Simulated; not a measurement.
# Structure: 1T-SbTeI monolayer

1T-SbTeI monolayer; a = 4.240 Å in the plane. This is the relaxed structure, by PBE with D3(BJ) dispersion.

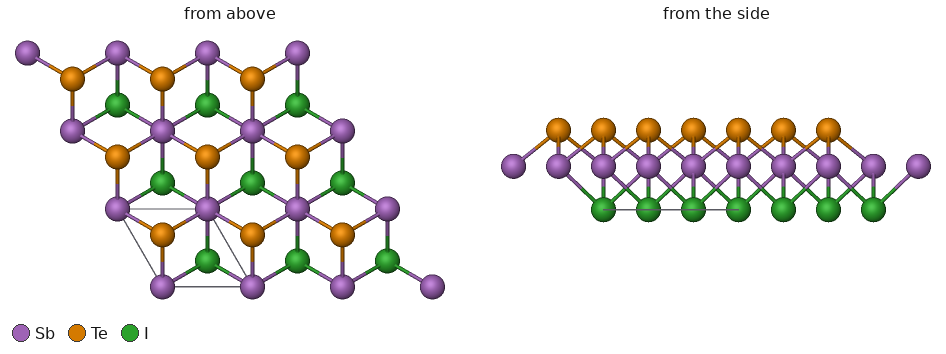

From bottom to top the planes hold I, Sb, Te, and the layer measures 3.75 Å from the lowest to the highest nuclei. Each Sb has three Te and three I neighbours, three at 2.98 Å and three at 3.19 Å, at the corners of a distorted octahedron. Each Te has three Sb neighbours, 2.98 Å away. Each I has three Sb neighbours, 3.19 Å away. Seen from above, the upper and lower neighbours of Sb show at different places, turned by about 60°, which tells the octahedron from a prism.

Cost of the run (cell relaxation, PBE-D3(BJ), SbTeI, 3 atoms, k-mesh 12×12×1, cutoff 420 eV): 53 s of wall time on 4 threads of Arm Neoverse V1, shared host.
